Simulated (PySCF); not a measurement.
# triplet SOF2: levels of theory compared

Aim: a comparison of 4 runs (UHF/STO-3G, UHF/3-21G, U-wB97M-V/aug-cc-pVDZ, UM06-2X/aug-cc-pVDZ) of triplet SOF2. Input form: a Python script.

The results are computed with PySCF 2.14.0.

1 further run of the same task is left out (set aside as unsound or not needed). Runs told in other sessions of the task aren't counted.

### 1 The molecule

SOF2: 4 atoms, total charge 0, spin state triplet. As SMILES of the parent species, `O=S(F)F`. Geometry: relaxed at PBE0-D4/def2-TZVP. That shape belongs to the parent species and isn't relaxed for this state.

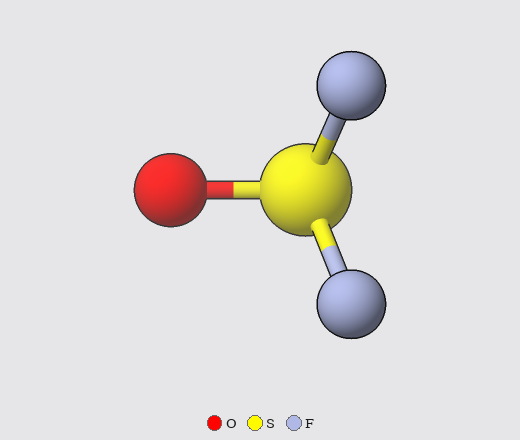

The structure, seen from a chosen angle (oxygen red, sulfur yellow, fluorine light blue).

### 2 The energy at UHF/STO-3G (run 1)

File input.xyz:

```xyz
4
F2OS
O      0.932400     0.066600    -1.017800
S     -0.151300    -0.426200    -0.245700
F     -1.124400     0.804200     0.000400
F      0.343300    -0.444600     1.263100
```

File job.py:

```python
from pyscf import gto, scf

mol = gto.Mole()
mol.atom = 'input.xyz'
mol.spin = 2
mol.max_memory = 1860
mol.basis = 'sto-3g'
mol.verbose = 3
mol.build()

mf = scf.UHF(mol)
mf.conv_tol = 1e-10
mf.kernel()
if not mf.converged:
    mf = mf.newton().run(mf.mo_coeff, mf.mo_occ)

etot = mf.e_tot
print('E(%s) = %.9f' % ('HF', etot))
```

Started as:

```console
OMP_NUM_THREADS=1 python job.py
```

Output:

```text
WARN: HOMO 0.108033975145127 >= LUMO -0.342607116088212

converged SCF energy = -662.685600424635  <S^2> = 2.0757565  2S+1 = 3.0500862
E(HF) = -662.685600425
```

It took 0.79 s on 1 thread of Arm Neoverse V1, shared host; peak memory 0.098 GiB.

### 3 A single-point energy at UHF/3-21G (run 2)

File input.py:

```python
from pyscf import gto, scf

system = gto.M(
    atom='O 0.932400 0.066600 -1.017800; S -0.151300 -0.426200 -0.245700; F -1.124400 0.804200 0.000400; F 0.343300 -0.444600 1.263100',
    spin=2,
    max_memory=1860,
    verbose=4,
    basis='3-21g',
)

hf = scf.UHF(system)
hf.conv_tol = 1e-10
hf.kernel()
if not hf.converged:
    hf = hf.newton().run(hf.mo_coeff, hf.mo_occ)

energy = hf.e_tot
print('Final energy', energy)
```

Started as:

```console
OMP_NUM_THREADS=1 python input.py
```

Output:

```text
PySCF version 2.14.0

[INPUT] num. atoms = 4
[INPUT] num. electrons = 42
[INPUT] charge = 0
[INPUT] spin (= nelec alpha-beta = 2S) = 2
[INPUT] symmetry False subgroup None
[INPUT] Mole.unit = angstrom
[INPUT] Symbol           X                Y                Z      unit          X                Y                Z       unit  Magmom
[INPUT]  1 O      0.932400000000   0.066600000000  -1.017800000000 AA    1.761980638544   0.125855759896  -1.923363249582 Bohr   0.0
[INPUT]  2 S     -0.151300000000  -0.426200000000  -0.245700000000 AA   -0.285915562647  -0.805401274290  -0.464305708806 Bohr   0.0
[INPUT]  3 F     -1.124400000000   0.804200000000   0.000400000000 AA   -2.124808054461   1.519717749375   0.000755890450 Bohr   0.0
[INPUT]  4 F      0.343300000000  -0.444600000000   1.263100000000 AA    0.648742978563  -0.840172234982   2.386913067938 Bohr   0.0

nuclear repulsion = 193.929517224793
number of shells = 22
number of NR pGTOs = 72
number of NR cGTOs = 40
basis = 3-21g
ecp = {}

[... 20 lines left out ...]
WARN: HOMO 0.0433346433449504 >= LUMO -0.350153059049877
[... 74 lines left out ...]
converged SCF energy = -667.450983670225  <S^2> = 2.0447534  2S+1 = 3.0296887
Final energy -667.450983670225
```

Wall time 0.85 s (1 thread of Arm Neoverse V1, shared host); peak memory 0.1 GiB.

Run 3 isn't shown in full; the table further down has it.

### 4 A single-point energy at UM06-2X/aug-cc-pVDZ (run 4)

File run.py:

```python
from pyscf import gto, dft

system = gto.M(
    atom='''
O      1.761981     0.125856    -1.923363
S     -0.285916    -0.805401    -0.464306
F     -2.124808     1.519718     0.000756
F      0.648743    -0.840172     2.386913
''',
    charge=0,
    max_memory=1860,
    basis='aug-cc-pvdz',
    verbose=3,
    unit='bohr',
    spin=2,
)

mf = dft.UKS(system, xc='m06-2x')
mf.conv_tol = 1e-10
mf.grids.level = 5
mf.kernel()
if not mf.converged:
    mf = mf.newton().run(mf.mo_coeff, mf.mo_occ)

e_tot = mf.e_tot
print('Final energy', e_tot)
```

Started as:

```console
OMP_NUM_THREADS=1 python run.py
```

Output:

```text
WARN: HOMO -0.044926375417214 >= LUMO -0.350487390550998

WARN: HOMO -0.246730751832683 >= LUMO -0.269203454187263

WARN: HOMO -0.208566543768562 >= LUMO -0.257663979885344

WARN: HOMO -0.196043312146733 >= LUMO -0.22995319367678

WARN: HOMO -0.193886637836842 >= LUMO -0.22083667841616

WARN: HOMO -0.196346037677398 >= LUMO -0.221268808562187

WARN: HOMO -0.195236650778798 >= LUMO -0.220146477225617

WARN: HOMO -0.194679330967751 >= LUMO -0.220149995546696

WARN: HOMO -0.194303742809487 >= LUMO -0.22010899560294

WARN: HOMO -0.194325563970403 >= LUMO -0.220205682173195

WARN: HOMO -0.194327639347328 >= LUMO -0.220207862103464

WARN: HOMO -0.194323131882468 >= LUMO -0.220205375204861

WARN: HOMO -0.194323236283688 >= LUMO -0.220204879227226

WARN: HOMO -0.19432493075332 >= LUMO -0.220205373220144

WARN: HOMO -0.19432451453487 >= LUMO -0.220205332821425

converged SCF energy = -672.768782645922  <S^2> = 2.0118996  2S+1 = 3.0079226
Final energy -672.768782645922
```

Wall time 74 s (1 thread of Arm Neoverse V1, shared host); peak memory 0.54 GiB.

### 5 Overview of the runs

```
run                  level  integration grid  nlc grid  energy (Eh)  dipole moment (D)  HOMO energy (eV)  LUMO energy (eV)  wall time
  1             UHF/STO-3G                 –         –  -662.685600               0.81             -1.89              6.30     0.79 s
  2              UHF/3-21G                 –         –  -667.450984               1.40             -6.82             -0.60     0.85 s
  3  U-wB97M-V/aug-cc-pVDZ                 5         1  -672.806141               0.90             -6.27             -4.78      2 min
  4    UM06-2X/aug-cc-pVDZ                 5         –  -672.768783               0.99             -5.29                 –       74 s
```

### 6 Outcome

```
                                 quantity          value
                      run 4: total energy  -672.76878 Eh
                     run 4: dipole moment         0.99 D
run 4: HOMO energy (highest over α and β)       -5.29 eV
                              run 4: ⟨S²⟩          2.012
```

**Reading.** The dipole moment (its size) runs from 0.81 D (UHF/STO-3G) to 1.40 D (UHF/3-21G). Totals of different functionals can't be ranked against each other. In run 1 the basis is minimal, so the values are rough. All runs together took 3.3 min, the longest 2 min.
